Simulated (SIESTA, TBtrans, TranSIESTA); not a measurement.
# 5 layers of CaO(001) between Li(100) leads: electron transport, part 6 of 6

How does 5 layers of CaO(001) between Li(100) leads carry current as the voltage rises? The current runs along the third cell vector; the first and last atoms are layers of the leads.

SIESTA 5.4.2, TranSIESTA 5.4.2 and TBtrans 5.4.2; LDA, numerical atomic orbitals (SZP), PseudoDojo norm-conserving files converted to PSML; Green functions with half-infinite leads (the session's first sound run).

So far, transmission at the Fermi level: step 4 (T(E) at 0 V) 0.00118; step 6 (bias 0.1 V) 0.00118; step 8 (bias 0.2 V) 0.00118; step 10 (bias 0.4 V) 0.00119; step 11 (bias 0.7 V) 0.00121.

**14. Transmission and current under bias, case bias reversed, bias -0.1 V**

This step: LDA, numerical atomic orbitals (SZP), PseudoDojo norm-conserving files converted to PSML; open system by non-equilibrium Green functions (TBtrans 5.4.2).

Input file TBT.fdf:

```
TS.Voltage -0.1 eV
%block TBT.k
  14 0 0 0.0
  0 14 0 0.0
  0 0 1 0.0
%endblock TBT.k
%block TBT.Contour.line
  from -1.02 eV to 1.02 eV
  delta 0.04 eV
  method mid-rule
%endblock TBT.Contour.line
TBT.T.Bulk true
TBT.DOS.Gf true
TBT.T.Eig 0
TBT.Elecs.Eta 0.0001 eV
%include DEV.fdf
```

Run with:

```
> OMP_NUM_THREADS=1 mpirun -n 4 tbtrans TBT.fdf > reverse.tbt-0.1.out
```

Log:

```text
[set-up: chosen lines alone; mixer, timer, moment and ruler lines and repeats of a warning are left out throughout]
                           *  WELCOME TO TBtrans  *
reinit: Reading from file TBT.fdf
reinit: System Label: DEV
tbt: Number of transport k-points = 100
tbt: Electronic temperature (reference)             =  300.0000 K
tbt: Voltage                                        =   -0.1000 Volts
tbt:           >> Electrodes <<
tbt: >> Left
tbt:   Chemical shift                               =   -0.050000 eV
[...]
Overlap          :  S(19,1964)|@R=2 = -0.951E-05
 Right principal cell is extending out with 64 elements:
    Atom 1 connects with atom 4
    Orbital 4 connects with orbital 19
    Hamiltonian value: |H(4,2959)|@R=-2 =  0.282E-02 eV
    Overlap          :  S(4,2959)|@R=-2 = -0.951E-05
Region (15): [A]-device
  [ 5 -- 19 ]
  [ 1 -- 4 ]
  [ 20 -- 23 ]
  [ 16 -- 19 ]
Region (3): [TRI] device region
tbt: [memory] sum of electrode and sparse: 2.169 MB
tbt: Estimated file size of DEV.TBT.nc: 2.984 MB
[...]
Currents (ensure entire Fermi function window):
Left -> Right, V [V] / I [A]: -.100000     V / -.461338E-08 A
Left -> Right, V [V] / P [W]: -.100000     V / -.266194E-09 W
```

The job ended after 6.4 s (4 MPI ranks of Arm Neoverse V1, shared host; peak memory 0.21 GiB).

One spin; bias -0.1 V. Transmission against energy, zero at the mean Fermi level:

| energy (eV) | transmission |
| --- | --- |
| -1.000 | 3.1e-4 |
| -0.920 | 3.3e-4 |
| -0.800 | 3.5e-4 |
| -0.720 | 3.8e-4 |
| -0.600 | 4.2e-4 |
| -0.520 | 4.6e-4 |
| -0.400 | 5.4e-4 |
| -0.320 | 6.1e-4 |
| -0.200 | 7.6e-4 |
| -0.120 | 8.9e-4 |
| 0.000 | 0.00117 |
| 0.120 | 0.00162 |
| 0.200 | 0.00208 |
| 0.320 | 0.00316 |
| 0.400 | 0.00435 |
| 0.480 | 0.00616 |
| 0.600 | 0.0108 |
| 0.720 | 0.0187 |
| 0.800 | 0.0260 |
| 0.880 | 0.0342 |
| 1.000 | 0.0444 |

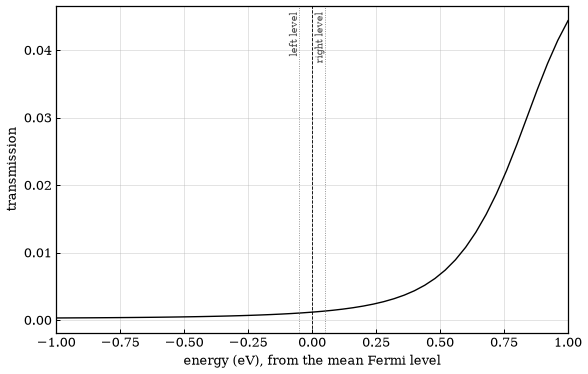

Transmission, plotted against energy.

The current is -9.23 nA for both spins, so I/V is 0.00119 G0. TBtrans prints one spin, half of that. By hand: Landauer's sum over the window from -0.05 to 0.05 eV: T at five even points is 0.00104, 0.00111, 0.00117, 0.00125, 0.00134, Simpson's rule gives a mean of 0.00118, and I ≈ 77.48 µS × 0.00118 × -0.1 V = -9.14 nA, with sharp Fermi edges.

**15. Transmission and current under bias, case bias reversed, bias -0.2 V**

The self-consistent run for this step, of the same form as before, is left out; it ended after 18 cycles with 0.0019 electron out of balance.

Changes to TBT.fdf since step 14:

```diff
@@ -1,2 +1,2 @@
-TS.Voltage -0.1 eV
+TS.Voltage -0.2 eV
 %block TBT.k
```

Run with:

```
> OMP_NUM_THREADS=1 mpirun -n 4 tbtrans TBT.fdf > reverse.tbt-0.2.out
```

Log:

```text
[set-up: chosen lines alone; mixer, timer, moment and ruler lines and repeats of a warning are left out throughout]
                           *  WELCOME TO TBtrans  *
reinit: Reading from file TBT.fdf
reinit: System Label: DEV
tbt: Number of transport k-points = 100
tbt: Electronic temperature (reference)             =  300.0000 K
tbt: Voltage                                        =   -0.2000 Volts
tbt:           >> Electrodes <<
tbt: >> Left
tbt:   Chemical shift                               =   -0.100000 eV
[...]
Overlap          :  S(19,1964)|@R=2 = -0.951E-05
 Right principal cell is extending out with 64 elements:
    Atom 1 connects with atom 4
    Orbital 4 connects with orbital 19
    Hamiltonian value: |H(4,2959)|@R=-2 =  0.282E-02 eV
    Overlap          :  S(4,2959)|@R=-2 = -0.951E-05
Region (15): [A]-device
  [ 5 -- 19 ]
  [ 1 -- 4 ]
  [ 20 -- 23 ]
  [ 16 -- 19 ]
Region (3): [TRI] device region
tbt: [memory] sum of electrode and sparse: 2.169 MB
tbt: Estimated file size of DEV.TBT.nc: 2.984 MB
[...]
Currents (ensure entire Fermi function window):
Left -> Right, V [V] / I [A]: -.200000     V / -.932081E-08 A
Left -> Right, V [V] / P [W]: -.200000     V / -.106318E-08 W
```

The job ended after 5.8 s (4 MPI ranks; peak memory 0.21 GiB).

One spin; bias -0.2 V. Transmission against energy, zero at the mean Fermi level:

```
energy (eV)  transmission
     -1.000        3.1e-4
     -0.880        3.3e-4
     -0.760        3.6e-4
     -0.640        4.1e-4
     -0.520        4.6e-4
     -0.400        5.4e-4
     -0.280        6.5e-4
     -0.160        8.2e-4
     -0.040       0.00106
      0.000       0.00117
      0.040       0.00130
      0.160       0.00183
      0.280       0.00272
      0.400       0.00434
      0.520       0.00739
      0.640        0.0130
      0.760        0.0222
      0.880        0.0341
      1.000        0.0443
```

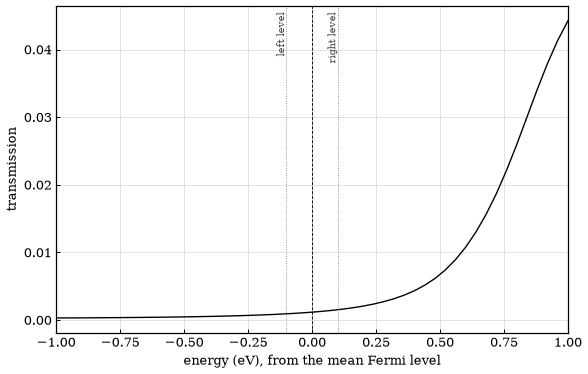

Transmission against energy.

The current is -18.6 nA for both spins, so I/V is 0.00120 G0. TBtrans prints one spin, half of that.

**16. Self-consistent junction under bias, case bias reversed, bias -0.4 V**

This step: LDA, numerical atomic orbitals (SZP), PseudoDojo norm-conserving files converted to PSML; open system by non-equilibrium Green functions (TranSIESTA 5.4.2).

The bias moves on to -0.4 V from the last converged density.

Input file DEV.fdf:

```
SystemLabel DEV
NumberOfAtoms 23
NumberOfSpecies 3
%block ChemicalSpeciesLabel
  1 3 Li
  2 8 O
  3 20 Ca
%endblock ChemicalSpeciesLabel
LatticeConstant 1.0 Ang
%block LatticeVectors
  3.440000 0.000000 0.000000
  0.000000 3.440000 0.000000
  0.000000 0.000000 34.320000
%endblock LatticeVectors
AtomicCoordinatesFormat Ang
%block AtomicCoordinatesAndAtomicSpecies
  0.000000 0.000000 0.860000 1
  1.720000 1.720000 2.580000 1
  0.000000 0.000000 4.300000 1
  1.720000 1.720000 6.020000 1
  0.000000 0.000000 7.740000 1
  1.720000 1.720000 9.460000 1
  1.720000 1.720000 11.460000 2
  0.000000 0.000000 11.460000 3
  0.000000 0.000000 13.880000 2
  1.720000 1.720000 13.880000 3
  1.720000 1.720000 16.300000 2
  0.000000 0.000000 16.300000 3
  0.000000 0.000000 18.720000 2
  1.720000 1.720000 18.720000 3
  1.720000 1.720000 21.140000 2
  0.000000 0.000000 21.140000 3
  1.720000 1.720000 23.140000 1
  0.000000 0.000000 24.860000 1
  1.720000 1.720000 26.580000 1
  0.000000 0.000000 28.300000 1
  1.720000 1.720000 30.020000 1
  0.000000 0.000000 31.740000 1
  1.720000 1.720000 33.460000 1
%endblock AtomicCoordinatesAndAtomicSpecies
XC.Functional LDA
XC.Authors PW92
PAO.BasisSize SZP
PAO.EnergyShift 0.01 Ry
PAO.SplitNorm 0.15
Mesh.Cutoff 300 Ry
ElectronicTemperature 300 K
Spin non-polarized
MaxSCFIterations 120
SCF.MustConverge true
SCF.DM.Tolerance 0.002
SCF.H.Tolerance 0.03 eV
TS.SCF.DM.Tolerance 0.0001
TS.SCF.H.Tolerance 3.675e-04 Ry
SCF.Mixer.Method Pulay
SCF.Mixer.Weight 0.05
SCF.Mixer.History 4
WriteMullikenPop 1
PAO.Polarization.NonPerturbative true
%block kgrid.MonkhorstPack
  8 0 0 0.0
  0 8 0 0.0
  0 0 2 0.0
%endblock kgrid.MonkhorstPack
%block TS.Elecs
  Left
  Right
%endblock TS.Elecs
%block TS.Elec.Left
  HS ELEC.TSHS
  DM-init bulk
  chemical-potential Left
  semi-inf-direction -A3
  electrode-position 1
  bulk true
  Eta 0.0001 eV
  Out-of-core true
  tbt.Out-of-core false
%endblock TS.Elec.Left
%block TS.Elec.Right
  HS ELEC.TSHS
  DM-init bulk
  chemical-potential Right
  semi-inf-direction +A3
  electrode-position end -1
  bulk true
  Eta 0.0001 eV
  Out-of-core true
  tbt.Out-of-core false
%endblock TS.Elec.Right
%block TS.ChemPots
  Left
  Right
%endblock TS.ChemPots
%block TS.ChemPot.Left
  mu V/2
  contour.eq
    begin
      C-Left
      T-Left
    end
%endblock TS.ChemPot.Left
%block TS.Contour.C-Left
  part circle
  from -70.0 eV + V/2 to -10 kT + V/2
  points 40
  method g-legendre
%endblock TS.Contour.C-Left
%block TS.Contour.T-Left
  part tail
  from prev to inf
  points 10
  method g-fermi
%endblock TS.Contour.T-Left
%block TS.ChemPot.Right
  mu -V/2
  contour.eq
    begin
      C-Right
      T-Right
    end
%endblock TS.ChemPot.Right
%block TS.Contour.C-Right
  part circle
  from -70.0 eV - V/2 to -10 kT - V/2
  points 40
  method g-legendre
%endblock TS.Contour.C-Right
%block TS.Contour.T-Right
  part tail
  from prev to inf
  points 10
  method g-fermi
%endblock TS.Contour.T-Right
TS.Elecs.Neglect.Principal true
TS.Contours.Eq.Pole 2.5 eV
%block TS.Contours.nEq
  neq
%endblock TS.Contours.nEq
%block TS.Contour.nEq.neq
  part line
  from -|V|/2 - 5 kT to |V|/2 + 5 kT
  delta 0.02 eV
  method mid-rule
%endblock TS.Contour.nEq.neq
Diag.ParallelOverK true
SaveElectrostaticPotential true
DM.UseSaveDM true
SolutionMethod transiesta
TS.Voltage -0.4 eV
TS.SCF.dQ.Converge false
TS.Contours.nEq.Eta 0.005 eV
```

Run with:

```
> OMP_NUM_THREADS=1 mpirun -n 4 siesta DEV.fdf > reverse.scf-0.4.out
```

Log:

```text
[...]
initatomlists: Number of atoms, orbitals, and projectors:     23   150   259
siesta: k-grid: Number of k-points = 77
ts: Voltage                                         =   -0.4000 Volts
Attempting to read DM, EDM from TSDE file... Succeeded...
InitMesh: MESH = 36 x 36 x 360 = 466560
[...]
iscf     Eharris(eV)        E_KS(eV)     FreeEng(eV)     dDmax    Ef(eV) dHmax(eV)
[...]
ts-scf:   39   -10158.258701   -10158.258464   -10158.258464  0.000016 -6.253730  0.010599
ts-q:    94.472    11.410     0.521    11.410     0.598  0.183E-02
[...]
ts-scf:   41   -10158.258148   -10158.258939   -10158.258939  0.000016 -6.253730  0.011767
ts-q:    94.472    11.410     0.521    11.410     0.599  0.189E-02
ts-scf:   42   -10158.265280   -10158.262088   -10158.262088  0.000087 -6.253730  0.003564
[...]
SCF Convergence by DM+H criterion
max |DM_out - DM_in|         :     0.0000867453
max |H_out - H_in|      (eV) :     0.0035638122
     Q(TS) - Q(dev)          :     0.0018911048
SCF cycle converged after 42 iterations
Total charge                  [Q]  :    119.00189
Excess charge                [dQ]  :  1.89110E-03
siesta:         Total =  -10024.406470
siesta:         Fermi =      -6.253730
Job completed
```

It took 2.7 min on 4 MPI ranks; peak memory 0.91 GiB.

Electrostatic, planar mean. Potential energy less that at 0 V, bias -0.4 V against z:

```csv
z (Å),"potential energy less that at 0 V, bias -0.4 V (eV)"
0,-0.200
2,-0.201
4,-0.202
6,-0.203
8,-0.200
10,-0.196
12,-0.146
14,-0.0767
16,-0.00586
18,0.0644
20,0.127
22,0.179
24,0.205
26,0.204
28,0.202
30,0.203
32,0.202
34,0.201
```

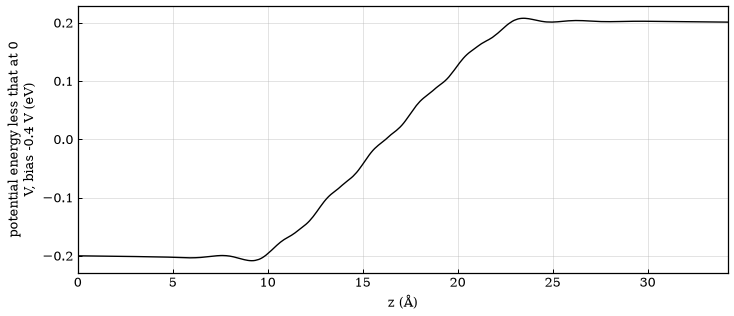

Potential energy less that at 0 V, bias -0.4 V against z.

The open region is not held to a fixed charge; it ends 0.0019 electron over neutrality, which is small. Between means over 1.5 Å inside either lead (below z = 9.5 and above 24.9 Å) the potential energy changes by 102 % of the bias.

**17. Transmission and current under bias, case bias reversed, bias -0.4 V**

This step: LDA, numerical atomic orbitals (SZP), PseudoDojo norm-conserving files converted to PSML; open system by non-equilibrium Green functions (TBtrans 5.4.2).

Changes to TBT.fdf since step 15:

```diff
@@ -1,2 +1,2 @@
-TS.Voltage -0.2 eV
+TS.Voltage -0.4 eV
 %block TBT.k
```

Run with:

```
> OMP_NUM_THREADS=1 mpirun -n 4 tbtrans TBT.fdf > reverse.tbt-0.4.out
```

Log:

```text
[set-up: chosen lines alone; mixer, timer, moment and ruler lines and repeats of a warning are left out throughout]
                           *  WELCOME TO TBtrans  *
reinit: Reading from file TBT.fdf
reinit: System Label: DEV
tbt: Number of transport k-points = 100
tbt: Electronic temperature (reference)             =  300.0000 K
tbt: Voltage                                        =   -0.4000 Volts
tbt:           >> Electrodes <<
tbt: >> Left
tbt:   Chemical shift                               =   -0.200000 eV
[...]
Overlap          :  S(19,1964)|@R=2 = -0.951E-05
 Right principal cell is extending out with 64 elements:
    Atom 1 connects with atom 4
    Orbital 4 connects with orbital 19
    Hamiltonian value: |H(4,2959)|@R=-2 =  0.282E-02 eV
    Overlap          :  S(4,2959)|@R=-2 = -0.951E-05
Region (15): [A]-device
  [ 5 -- 19 ]
  [ 1 -- 4 ]
  [ 20 -- 23 ]
  [ 16 -- 19 ]
Region (3): [TRI] device region
tbt: [memory] sum of electrode and sparse: 2.169 MB
tbt: Estimated file size of DEV.TBT.nc: 2.984 MB
[...]
Currents (ensure entire Fermi function window):
Left -> Right, V [V] / I [A]: -.400000     V / -.195581E-07 A
Left -> Right, V [V] / P [W]: -.400000     V / -.468847E-08 W
```

It took 5.6 s on 4 MPI ranks; peak memory 0.22 GiB.

One spin; bias -0.4 V. Transmission against energy, zero at the mean Fermi level:

| energy (eV) | transmission |
| --- | --- |
| -1.000 | 3.1e-4 |
| -0.920 | 3.3e-4 |
| -0.800 | 3.5e-4 |
| -0.720 | 3.8e-4 |
| -0.600 | 4.2e-4 |
| -0.520 | 4.6e-4 |
| -0.400 | 5.4e-4 |
| -0.320 | 6.1e-4 |
| -0.200 | 7.5e-4 |
| -0.120 | 8.9e-4 |
| 0.000 | 0.00117 |
| 0.120 | 0.00162 |
| 0.200 | 0.00207 |
| 0.320 | 0.00315 |
| 0.400 | 0.00434 |
| 0.480 | 0.00615 |
| 0.600 | 0.0108 |
| 0.720 | 0.0186 |
| 0.800 | 0.0259 |
| 0.880 | 0.0339 |
| 1.000 | 0.0438 |

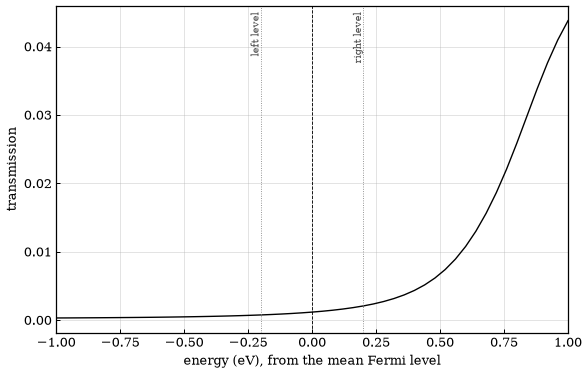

Transmission against energy.

The current is -39.1 nA for both spins, so I/V is 0.00126 G0. TBtrans prints one spin, half of that. By hand: Landauer's sum over the window from -0.2 to 0.2 eV: T at five even points is 7.5e-4, 9.3e-4, 0.00117, 0.00153, 0.00207, Simpson's rule gives a mean of 0.00125, and I ≈ 77.48 µS × 0.00125 × -0.4 V = -38.7 nA, with sharp Fermi edges.

**18. Comparing the runs**

Results by setting:

| bias (V) | current (A, both spins) |
| --- | --- |
| -0.4 | -3.91e-8 |
| -0.2 | -1.86e-8 |
| -0.1 | -9.23e-9 |
| 0.1 | 9.28e-9 |
| 0.2 | 1.88e-8 |
| 0.4 | 3.99e-8 |
| 0.7 | 8.19e-8 |

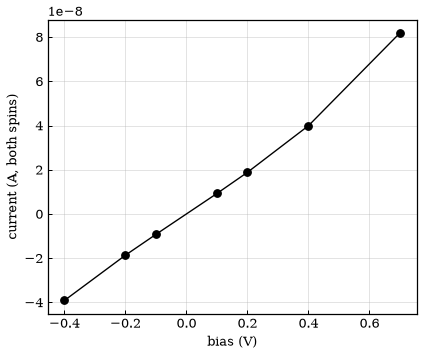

The series as plots.

The runs together. Transmission against energy, zero at the mean Fermi level:

```csv
energy (eV),-0.4,-0.2,-0.1,0.2,0.4,0.7
-1.000,3.1e-4,3.1e-4,3.1e-4,3.1e-4,3.1e-4,3.1e-4
-0.800,3.5e-4,3.5e-4,3.5e-4,3.5e-4,3.5e-4,2.4e-4
-0.600,4.2e-4,4.2e-4,4.2e-4,4.2e-4,4.2e-4,4.3e-4
-0.400,5.4e-4,5.4e-4,5.4e-4,5.4e-4,5.5e-4,5.5e-4
-0.200,7.5e-4,7.6e-4,7.6e-4,7.6e-4,7.7e-4,7.8e-4
0.000,0.00117,0.00117,0.00117,0.00118,0.00119,0.00121
0.200,0.00207,0.00207,0.00208,0.00209,0.00211,0.00215
0.400,0.00434,0.00434,0.00435,0.00438,0.00441,0.00447
0.600,0.0108,0.0108,0.0108,0.0108,0.0108,0.0108
0.800,0.0259,0.0260,0.0260,0.0259,0.0256,0.0250
1.000,0.0438,0.0443,0.0444,0.0440,0.0433,0.0415
```

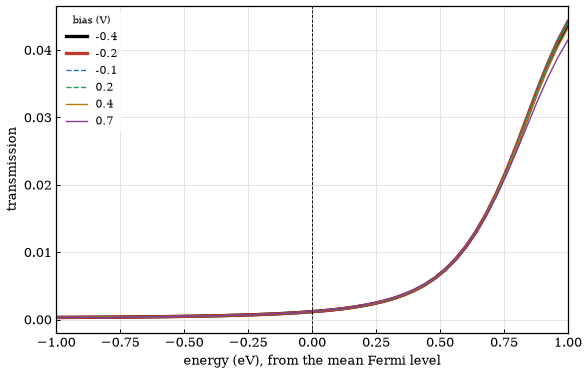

Transmission, plotted against energy.

**19. The I-V curve, case bias reversed**

This step: LDA, numerical atomic orbitals (SZP), PseudoDojo norm-conserving files converted to PSML; open system by non-equilibrium Green functions (SIESTA post-processed).

Table of current through one cell, both spins by bias:

```
bias (V)  self-consistent (nA)  from the zero-bias transmission (nA)
   0.000                     0                                     0
  -0.100                 -9.23                                 -9.27
  -0.200                 -18.6                                 -18.8
  -0.400                 -39.1                                 -39.4
```

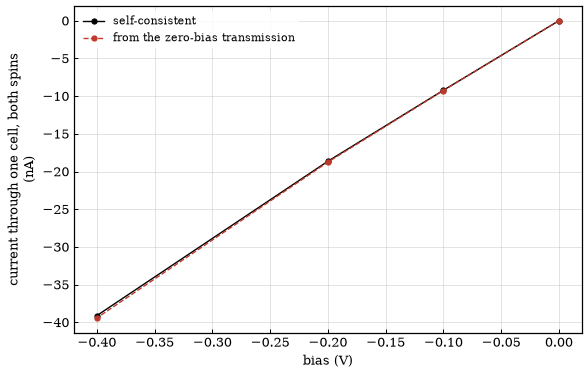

Current through one cell, both spins against bias.

**20. Results**

```yaml
conductance_first_run: 0.00119 G₀
current_at_0p7_v_first_run: 81.9 nA
current_at_minus_0p4_v_bias_reversed: -39.1 nA
```

What this shows: The junction conducts 0.00119 G0 at zero bias and carries 81.9 nA at 0.7 V. At ±0.4 V the two polarities differ by a factor of 1.02. The junction passes 0.097 % of what the lead's channels allow, which is tunnelling. At 0.7 V the self-consistent current is 1.0 times what the zero-bias transmission gives. At 0.4 V, 100 % of the bias drops between the leads' faces. The geometry stands as built, unrelaxed; at zero bias the first case bears forces up to 0.65 eV/Å on atoms away from the electrode layers. The transverse mesh and the energy step were not refined, so the conductance is not shown to be converged. TranSIESTA warns that the electrodes have fewer than the 20 k-points along the current that it recommends. The barrier is strained to the lead's lattice, with one termination and registry; semilocal functionals give it too small a gap. Of the session's 22 records, 5 are not shown: repeated electrode runs and relaxations, cycles of the same form as earlier ones, some side tests of settings, or summaries that rest on unsound runs.

[Logs are printed without paths, hosts, clocks, repeated set-up lines and the standing remarks that a program may print on its own settings, such as how far it seeks lower states.]

[Hosts, paths, dates, database ids (printed as entryN), source tags and the programs' standing remarks are cut or masked in the printed files.]

[The hand estimate by Mott's formula is printed only where it lies within 25 % of the full integral.]
